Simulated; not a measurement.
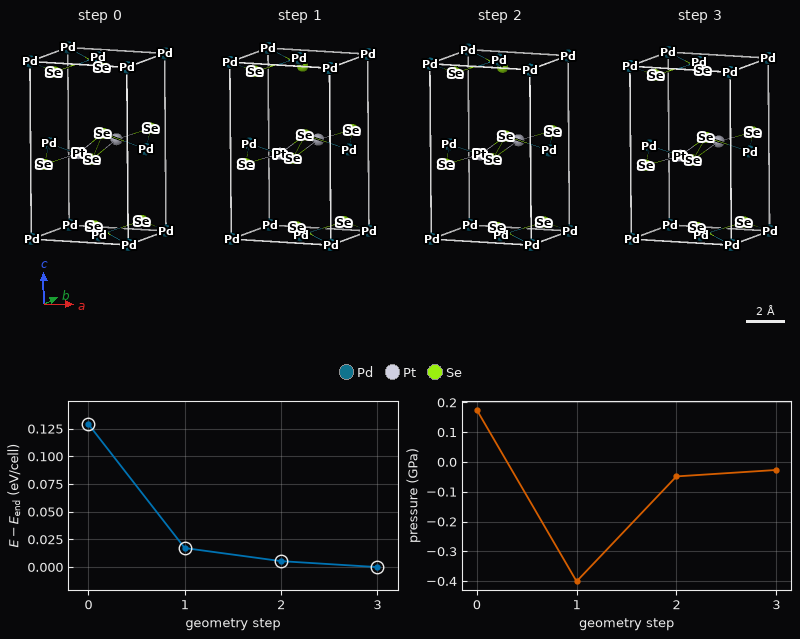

Frames of a relaxation of crystalline Pd3PtSe8 (a generated structure, set up in P1), marked on the history of the run. Style: ball-and-stick. Shown: the cell of the calculation, slightly off an axis.

Level of theory: DFT PBE, scalar-relativistic, plane waves, PAW.

Input file:
```yaml
crystal:
  lattice:
    - [5.5686314091, 0.0, 0.0]
    - [-0.0062970913, 5.86791099, 0.0]
    - [-0.0916892866, -0.2202097051, 9.6883525919]
  atoms:
    - { symbol: Pd, position: [0.0023816408, 0.004139307, 0.9999207637] }
    - { symbol: Pd, position: [0.5023376696, 0.5041407072, 0.999891774] }
    - { symbol: Pd, position: [0.9976323005, 0.49582166, 0.5000679138] }
    - { symbol: Pt, position: [0.4976664784, 0.9958749662, 0.500103772] }
    - { symbol: Se, position: [0.0986192247, 0.1100012764, 0.4152101108] }
    - { symbol: Se, position: [0.400310222, 0.8839144191, 0.9146467488] }
    - { symbol: Se, position: [0.5994017477, 0.3804527201, 0.5854748162] }
    - { symbol: Se, position: [0.9030451077, 0.6245747083, 0.0850427397] }
    - { symbol: Se, position: [0.8966753321, 0.8816761783, 0.584986828] }
    - { symbol: Se, position: [0.6044344614, 0.1244103118, 0.0851912295] }
    - { symbol: Se, position: [0.3958879694, 0.61131939, 0.4146927491] }
    - { symbol: Se, position: [0.1016078458, 0.3836743554, 0.9147705544] }
basis:
  ecutwfc: 420
kpoints:
  mp_grid: { grid: [6, 6, 4] }
hamiltonian:
  xc: pbe
scf:
  occupations: { method: gaussian, width: 0.02 }
output:
  forces: true
  stress: true
  eigenvalues: true
relax:
  adjacent_minimum: "off"
  f_tol: 0.01
  max_steps: 80
  cell: { stress_tol: 0.05 }
```

Launched with:
```bash
dft run input.yaml --threads 4 --pin off --max-ram 8192MiB --backend cpu --events-out ev --progress --plain --runs-dir out
```

### Describe the path.

The run was cut off at its time limit before the relaxation converged, so the last structure is only a point on the way. The energy falls by 0.129 eV per cell of the calculation in 3 geometry steps. Largest force component: 0.21 eV/Å at the start, 0.011 eV/Å at the end. The pressure goes from 0.18 to −0.03 GPa. The atom that moves furthest relative to the cell is Se5 (0.096 Å roughly along [2 1 1]). By element the largest moves are Se 0.096 Å, Pd 0.008 Å, Pt 0.007 Å. Cell: a 5.569 → 5.753 Å (+3.3 %), b 5.868 → 5.920 Å (+0.9 %), c 9.691 → 9.435 Å (−2.6 %). Volume +1.5 %. Some distances before and after: Pt4–Se5 2.461 → 2.450 Å, Pd1–Se10 2.470 → 2.464 Å, Pt4–Se11 2.450 → 2.444 Å, Se6–Se10 2.423 → 2.417 Å. Among the angles between lasting bonds that change: Pt4–Se5–Se9 92.1° → 97.6°, Pd2–Se12–Se8 91.8° → 97.2°, Pd3–Se11–Se7 91.4° → 96.6°. The space group stays P1 (No. 1). From step 0 to 1: Se5 moves most (0.08 Å), volume +3.2 %, energy −0.112 eV per cell of the calculation. From step 1 to 2: Se atoms move most (0.02 Å), volume −0.4 %, energy −11.8 meV per cell of the calculation. From step 2 to 3: volume −1.3 %, energy −5.4 meV per cell of the calculation.

```tsv
step	E − E(0), meV/atom	largest force component, eV/Å	pressure, GPa	volume, Å³/atom
0	0.00	0.2090	0.18	26.382
1	-9.33	0.1139	-0.40	27.216
2	-10.32	0.0184	-0.05	27.113
3	-10.77	0.0114	-0.03	26.770
```

Limits of the set-up: layers or molecules are held without a dispersion correction, so their spacing is unreliable.

Timing: the PBE cell relaxation behind this (12 atoms in its input) was stopped at its time limit after 12 min of wall time on 4 threads of AMD EPYC (Zen 3), with a peak memory of 2.4 GiB. The host was shared, so the time is rough. The program was a development build.
